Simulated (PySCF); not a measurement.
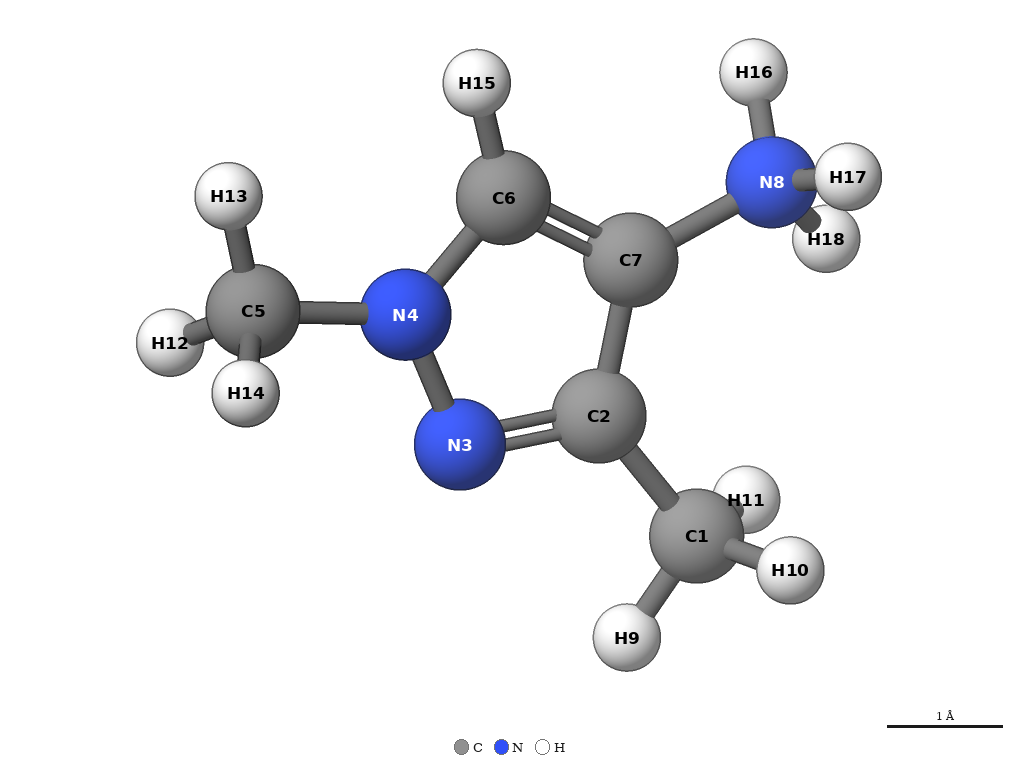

The atoms are numbered. Charge +1, singlet. Computed geometry: PBE0-D3(BJ)/def2-SVP optimisation. No frequency run is at hand to confirm it as a minimum.

Give the bond lengths. Leave out bonds to hydrogen.

| bond | length (Å) | order |
| --- | --- | --- |
| C1–C2 | 1.489 | single |
| C2–N3 | 1.324 | aromatic |
| C2–C7 | 1.413 | aromatic |
| N3–N4 | 1.329 | aromatic |
| N4–C5 | 1.448 | single |
| N4–C6 | 1.343 | aromatic |
| C6–C7 | 1.386 | aromatic |
| C7–N8 | 1.452 | single |

Timing: the PBE0-D3(BJ)/def2-SVP geometry optimisation behind this (18 atoms in its input) took 3.1 min on one thread (processor not recorded).
